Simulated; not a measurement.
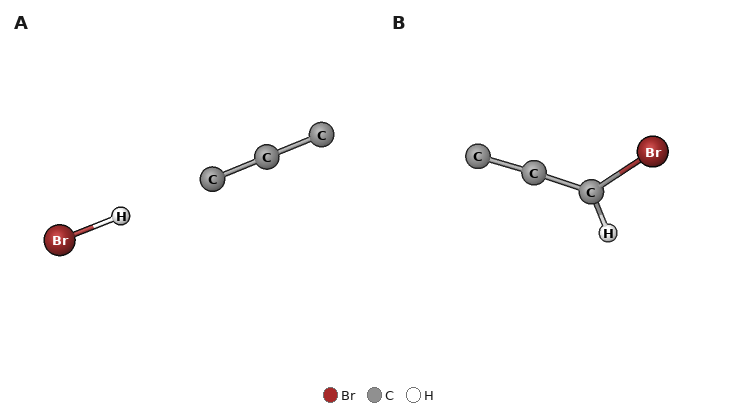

2 stationary structures of one formula. Geometries: PBE0-D4/def2-TZVP. Electronic energies: B3LYP-D4/def2-TZVPP, without zero-point energy. No frequency run is at hand to confirm each as a minimum.

Question: Which structure is the most stable?

Answer: B is lowest (Cs); A lies 54.3 kcal/mol above it (C∞v).

Give E(B) − E(A) in kcal/mol at these levels too: RHF-CCSD(T) (frozen core)/def2-TZVPP; PBE0-D4/def2-TZVP; ωB97M-V/def2-TZVPP; B3LYP-D4/def2-TZVPP; PBE0-D4/def2-TZVPP; PBE-D4/def2-TZVPP; r2SCAN-D4/def2-TZVPP.

```tsv
level	E(B) − E(A) (kcal/mol)
RHF-CCSD(T) (frozen core)/def2-TZVPP	−50.0
PBE0-D4/def2-TZVP	−60.3
ωB97M-V/def2-TZVPP	−53.1
B3LYP-D4/def2-TZVPP	−54.3
PBE0-D4/def2-TZVPP	−60.1
PBE-D4/def2-TZVPP	−59.6
r2SCAN-D4/def2-TZVPP	−59.4
```

Timing: 14 timed runs behind this (inputs of 5 atoms) needed 1.4 s to 1.7 min of wall time each (median 2.7 s), on 2 threads of Intel Xeon Platinum 8259CL. The hosts were shared with other jobs. The program was a development build.
